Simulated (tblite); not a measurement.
C5H7ClGeNO2 (charge −1): geometry relaxation (part 1 of 2)

- system: C5H7ClGeNO2, charge −1
- method: GFN2-xTB geometry optimisation, gas phase (tblite 0.8.0)

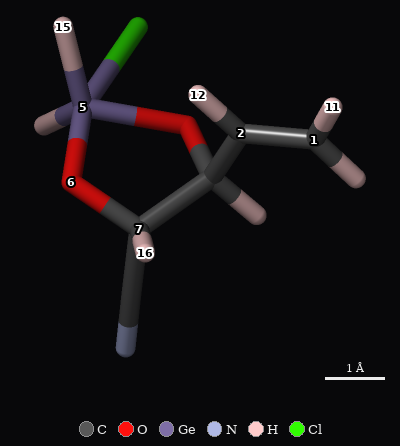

*The input geometry (stick view, seen at a tilt; atoms are numbered from 1 in the order of the input). Sticks mark near contacts.*

Bond lengths as drawn: Cl–Ge 2.34 Å, C–C 1.35 to 1.56 Å, C–H 1.07 to 1.12 Å, C–N 1.17 Å, C–O 1.40 to 1.45 Å, Ge–H 1.53 to 1.54 Å and Ge–O 1.80 to 1.81 Å.

**Key numbers**

| quantity | value |
| --- | --- |
| outcome | converged |
| total energy | −872.4780 eV |
| hardware | 1 CPU thread, shared host |
| wall time | 2.1 s |
| peak memory | 0.28 GiB |

**Input file**
```
{"job": {"kind": "relax", "xc": "GFN2-xTB", "basis": "xTB"}, "charge": -1, "multiplicity": 1}
C      2.644400    -0.418100    -0.719200
C      1.526300     0.080700    -0.144200
C      0.165800    -0.110300    -0.656200
O     -0.461200     1.156500    -0.962900
Ge    -1.432800     1.698800     0.470000
O     -1.255700     0.109400     1.290300
C     -0.761000    -0.825000     0.369800
C     -1.863000    -1.510700    -0.295800
N     -2.741900    -2.056400    -0.840100
H      2.557100    -0.971600    -1.649000
H      3.616400    -0.272600    -0.293100
H      1.613600     0.626500     0.817700
H      0.169000    -0.686500    -1.575600
H     -2.856800     2.003000     0.010600
H     -0.755800     2.802600     1.301700
H     -0.180900    -1.590000     0.942500
Cl    -1.360900     3.386200    -1.155500
```

The first line tells a small driver script what to run in tblite; the rest is the geometry in Å.

Launched with:
```bash
OMP_NUM_THREADS=1 python <driver script> task.json out
```

**Log**
```
step      E/eV     max force
  0    -871.22583    3.175
  1    -871.43543    8.754
  2    -871.71415    3.442
  3    -871.95058    2.126
  4    -872.11134    0.884
  5    -872.25629    1.202
  6    -872.30998    0.679
  7    -872.33790    0.562
  8    -872.36417    0.402
  9    -872.37966    0.381
 10    -872.39059    0.361
 11    -872.40194    0.286
 12    -872.41335    0.389
 13    -872.42104    0.274
 14    -872.42508    0.135
 15    -872.42778    0.143
 16    -872.43005    0.155
 17    -872.43161    0.121
 18    -872.43280    0.107
 19    -872.43404    0.140
 20    -872.43554    0.150
 21    -872.43705    0.105
 22    -872.43833    0.085
 23    -872.43942    0.085
 24    -872.44046    0.097
 25    -872.44148    0.105
 26    -872.44247    0.101
 27    -872.44342    0.071
 28    -872.44422    0.075
 29    -872.44485    0.064
 30    -872.44538    0.059
 31    -872.44597    0.066
 32    -872.44679    0.096
 33    -872.44785    0.126
 34    -872.44905    0.116
 35    -872.45025    0.088
 36    -872.45137    0.079
 37    -872.45241    0.072
 38    -872.45339    0.097
 39    -872.45429    0.079
 40    -872.45515    0.064
 41    -872.45601    0.068
 42    -872.45682    0.068
 43    -872.45758    0.082
 44    -872.45835    0.093
 45    -872.45924    0.088
 46    -872.46029    0.077
 47    -872.46135    0.080
 48    -872.46217    0.061
 49    -872.46281    0.059
 50    -872.46340    0.050
 51    -872.46401    0.067
 52    -872.46462    0.066
 53    -872.46519    0.047
 54    -872.46568    0.055
 55    -872.46615    0.076
 56    -872.46674    0.083
 57    -872.46757    0.088
 58    -872.46861    0.071
 59    -872.46940    0.066
 60    -872.47002    0.058
 61    -872.47061    0.075
 62    -872.47126    0.075
 63    -872.47183    0.065
 64    -872.47231    0.071
 65    -872.47273    0.076
 66    -872.47321    0.071
 67    -872.47373    0.062
 68    -872.47418    0.052
 69    -872.47451    0.061
 70    -872.47488    0.070
 71    -872.47527    0.047
 72    -872.47556    0.031
 73    -872.47572    0.031
 74    -872.47585    0.037
 75    -872.47600    0.035
 76    -872.47617    0.027
 77    -872.47632    0.034
 78    -872.47646    0.048
 79    -872.47659    0.037
 80    -872.47668    0.025
 81    -872.47675    0.021
 82    -872.47681    0.030
 83    -872.47690    0.043
 84    -872.47705    0.039
 85    -872.47726    0.052
 86    -872.47748    0.051
 87    -872.47767    0.048
 88    -872.47779    0.043
 89    -872.47786    0.019
 90    -872.47790    0.014
 91    -872.47792    0.019
 92    -872.47795    0.023
 93    -872.47797    0.020
 94    -872.47799    0.009
```

**Trajectory as extended XYZ (Å, eV, eV/Å), 13 of the 95 frames kept, from step=0 to step=94**
```
17
Properties=species:S:1:pos:R:3:forces:R:3 step=0 energy=-871.22583
C     2.6444   -0.4181   -0.7192   -1.8430   0.4840   0.3990
C     1.5263    0.0807   -0.1442    2.0410  -0.4620   0.4620
C     0.1658   -0.1103   -0.6562   -1.3390   0.8820  -0.7750
O    -0.4612    1.1565   -0.9629    1.1640  -2.6470   1.3110
Ge   -1.4328    1.6988    0.4700   -0.3990   2.5100  -1.6570
O    -1.2557    0.1094    1.2903    0.3640  -0.9880  -0.1710
C    -0.7610   -0.8250    0.3698   -0.1790  -0.0600   0.8510
C    -1.8630   -1.5107   -0.2958   -1.5600  -1.0930  -1.3130
N    -2.7419   -2.0564   -0.8401    2.1200   1.3290   1.3810
H     2.5571   -0.9716   -1.6490    0.1840   0.1340   0.2160
H     3.6164   -0.2726   -0.2931    0.1180   0.0270  -0.0160
H     1.6136    0.6265    0.8177   -0.1720  -0.2470  -0.7220
H     0.1690   -0.6865   -1.5756    0.0970  -0.2660  -0.3870
H    -2.8568    2.0030    0.0106   -0.2880  -0.9370   0.9640
H    -0.7558    2.8026    1.3017   -0.1230  -0.7050   0.4350
H    -0.1809   -1.5900    0.9425   -0.1330   0.1770  -0.2680
Cl   -1.3609    3.3862   -1.1555   -0.0520   1.8640  -0.7110
17
Properties=species:S:1:pos:R:3:forces:R:3 step=8 energy=-872.36417
C     2.6226   -0.4247   -0.7104    0.0260  -0.0280   0.0670
C     1.5335    0.0152   -0.1088   -0.0310   0.0130  -0.1870
C     0.1466   -0.1512   -0.6533    0.1800   0.0240  -0.0500
O    -0.3826    1.0847   -0.9525    0.0420   0.1370  -0.2340
Ge   -1.4253    1.9367    0.2339   -0.0170  -0.2080   0.1150
O    -1.2523    0.1204    1.2620   -0.0060   0.1780  -0.0940
C    -0.7661   -0.8343    0.4256   -0.0200   0.0560  -0.1470
C    -1.8287   -1.5224   -0.2909   -0.3260  -0.1860  -0.0590
N    -2.7097   -2.0327   -0.8256    0.3340   0.1680   0.1480
H     2.5683   -0.9703   -1.6384    0.0130  -0.0660   0.0030
H     3.6111   -0.2640   -0.3071   -0.0320   0.0150  -0.0160
H     1.5837    0.6193    0.7850   -0.0400  -0.0520   0.1150
H     0.1745   -0.7355   -1.5875   -0.0510  -0.1350   0.1100
H    -2.9551    1.8448    0.1709    0.1690  -0.0650   0.0790
H    -0.7754    2.7013    1.3964   -0.1260  -0.1270  -0.1060
H    -0.1647   -1.6185    0.9454   -0.0810   0.2370   0.0720
Cl   -1.3581    3.6534   -1.2336   -0.0350   0.0390   0.1840
17
Properties=species:S:1:pos:R:3:forces:R:3 step=16 energy=-872.43005
C     2.6271   -0.4360   -0.7072    0.0100  -0.0210   0.0170
C     1.5316    0.0116   -0.1242   -0.0010  -0.0460  -0.0650
C     0.1518   -0.1525   -0.6837    0.0590   0.0150   0.0010
O    -0.3616    1.0832   -1.0159   -0.0340   0.0310  -0.1080
Ge   -1.4166    1.9091    0.2143   -0.0170   0.0000   0.0650
O    -1.2511    0.1917    1.2151    0.0110   0.0010   0.0130
C    -0.7706   -0.7912    0.4101    0.0010  -0.0410  -0.0030
C    -1.8280   -1.5083   -0.2799   -0.1130  -0.0840  -0.0190
N    -2.6887   -2.0397   -0.8226    0.1300   0.0550   0.0650
H     2.5796   -0.9926   -1.6295    0.0240  -0.0110  -0.0190
H     3.6121   -0.2639   -0.3025   -0.0180  -0.0210   0.0240
H     1.5661    0.5899    0.7903   -0.0220   0.0030  -0.0210
H     0.1683   -0.7938   -1.5812   -0.0050   0.0480   0.0390
H    -2.9324    1.7969    0.2053   -0.0340   0.0110  -0.0940
H    -0.8106    2.6525    1.3929    0.0230   0.0260   0.0220
H    -0.1753   -1.5324    0.9811    0.0080  -0.0080   0.0360
Cl   -1.3793    3.6979   -1.1511   -0.0220   0.0420   0.0470
17
Properties=species:S:1:pos:R:3:forces:R:3 step=24 energy=-872.44046
C     2.6285   -0.4554   -0.7076   -0.0050   0.0340   0.0030
C     1.5284    0.0103   -0.1467   -0.0130  -0.0470  -0.0140
C     0.1457   -0.1501   -0.6988    0.0270   0.0170   0.0210
O    -0.3816    1.0805   -1.0353    0.0090   0.0490  -0.0400
Ge   -1.4223    1.9137    0.2170    0.0000  -0.0120   0.0210
O    -1.2395    0.2067    1.2148   -0.0040   0.0010   0.0150
C    -0.7628   -0.7839    0.4159   -0.0150  -0.0260   0.0100
C    -1.8180   -1.5166   -0.2581   -0.0630  -0.0180  -0.0710
N    -2.6666   -2.0528   -0.8139    0.0600   0.0010   0.0640
H     2.6046   -1.0065   -1.6349   -0.0220  -0.0150   0.0200
H     3.6046   -0.2878   -0.2793   -0.0150  -0.0240   0.0090
H     1.5566    0.5846    0.7705    0.0140   0.0230  -0.0130
H     0.1610   -0.7984   -1.5910   -0.0550   0.0500   0.0350
H    -2.9414    1.7899    0.1449    0.0480  -0.0090  -0.0140
H    -0.8086    2.6519    1.4070   -0.0520  -0.0310  -0.0470
H    -0.1670   -1.5135    1.0002    0.0630  -0.0060  -0.0120
Cl   -1.3995    3.7495   -1.0934    0.0260   0.0120   0.0120
17
Properties=species:S:1:pos:R:3:forces:R:3 step=31 energy=-872.44597
C     2.6244   -0.4665   -0.7081   -0.0040  -0.0210   0.0170
C     1.5242    0.0105   -0.1585   -0.0080   0.0120  -0.0120
C     0.1394   -0.1388   -0.7033    0.0050   0.0130  -0.0330
O    -0.3845    1.0939   -1.0393    0.0080   0.0470   0.0100
Ge   -1.4228    1.9155    0.2090   -0.0320   0.0040   0.0400
O    -1.2334    0.2068    1.2209   -0.0100   0.0610  -0.0220
C    -0.7555   -0.7782    0.4177   -0.0250  -0.0010   0.0230
C    -1.8081   -1.5222   -0.2472   -0.0080  -0.0400  -0.0310
N    -2.6495   -2.0785   -0.7932    0.0120  -0.0030   0.0340
H     2.6067   -1.0251   -1.6301   -0.0250  -0.0260   0.0020
H     3.5935   -0.3138   -0.2601    0.0130  -0.0030  -0.0190
H     1.5578    0.5943    0.7521    0.0010   0.0220   0.0180
H     0.1297   -0.7836   -1.5940    0.0400  -0.0180  -0.0450
H    -2.9319    1.7753    0.0981   -0.0050  -0.0160  -0.0100
H    -0.8325    2.6407    1.4072   -0.0130   0.0130   0.0350
H    -0.1407   -1.4999    0.9931    0.0230  -0.0240  -0.0020
Cl   -1.3942    3.7920   -1.0530    0.0280  -0.0200  -0.0060
17
Properties=species:S:1:pos:R:3:forces:R:3 step=39 energy=-872.45429
C     2.6083   -0.5020   -0.7006    0.0280  -0.0340  -0.0240
C     1.5198    0.0242   -0.1759    0.0380   0.0310   0.0020
C     0.1368   -0.1059   -0.7247    0.0090   0.0090  -0.0030
O    -0.3749    1.1378   -1.0309   -0.0220  -0.0070  -0.0080
Ge   -1.4388    1.9286    0.2224    0.0210  -0.0420  -0.0640
O    -1.2287    0.2186    1.2042   -0.0230  -0.0050   0.0430
C    -0.7419   -0.7624    0.4010   -0.0170   0.0110   0.0300
C    -1.7854   -1.5448   -0.2315    0.0100  -0.0090  -0.0150
N    -2.6239   -2.1458   -0.7323   -0.0030  -0.0030  -0.0050
H     2.5719   -1.0888   -1.6030   -0.0030  -0.0460  -0.0470
H     3.5820   -0.3654   -0.2595    0.0230  -0.0020   0.0180
H     1.5589    0.6309    0.7186    0.0170   0.0400   0.0280
H     0.1220   -0.7388   -1.6244    0.0100   0.0080  -0.0310
H    -2.9330    1.7373    0.0193    0.0000   0.0580   0.0220
H    -0.9059    2.6380    1.4580   -0.0510  -0.0010   0.0320
H    -0.0989   -1.4663    0.9703   -0.0180  -0.0080   0.0170
Cl   -1.3458    3.8271   -0.9999   -0.0200  -0.0010   0.0040
17
Properties=species:S:1:pos:R:3:forces:R:3 step=47 energy=-872.46135
C     2.6019   -0.5510   -0.7003    0.0080   0.0090  -0.0290
C     1.5361    0.0456   -0.2025    0.0000  -0.0330   0.0330
C     0.1460   -0.0758   -0.7391   -0.0310   0.0260   0.0040
O    -0.3723    1.1674   -1.0315   -0.0130   0.0260   0.0740
Ge   -1.4568    1.9400    0.2236   -0.0140  -0.0540  -0.0480
O    -1.2386    0.2257    1.1891    0.0120  -0.0160  -0.0180
C    -0.7272   -0.7481    0.3928    0.0180   0.0120  -0.0310
C    -1.7550   -1.5650   -0.2224    0.0320   0.0080   0.0080
N    -2.5874   -2.2070   -0.6805   -0.0050   0.0070  -0.0420
H     2.5415   -1.1723   -1.5794   -0.0040  -0.0310  -0.0070
H     3.5809   -0.4341   -0.2647    0.0140  -0.0030   0.0090
H     1.5964    0.6839    0.6705    0.0220   0.0140  -0.0250
H     0.1262   -0.6912   -1.6518   -0.0110  -0.0460   0.0450
H    -2.9394    1.7542   -0.0354   -0.0460   0.0080   0.0000
H    -1.0370    2.6217    1.5164    0.0150   0.0350   0.0270
H    -0.0737   -1.4377    0.9696    0.0030   0.0360  -0.0010
Cl   -1.3190    3.8660   -0.9432    0.0010   0.0020   0.0010
```

Hardware used: one thread of Arm Neoverse V1. The machine was shared with other jobs.
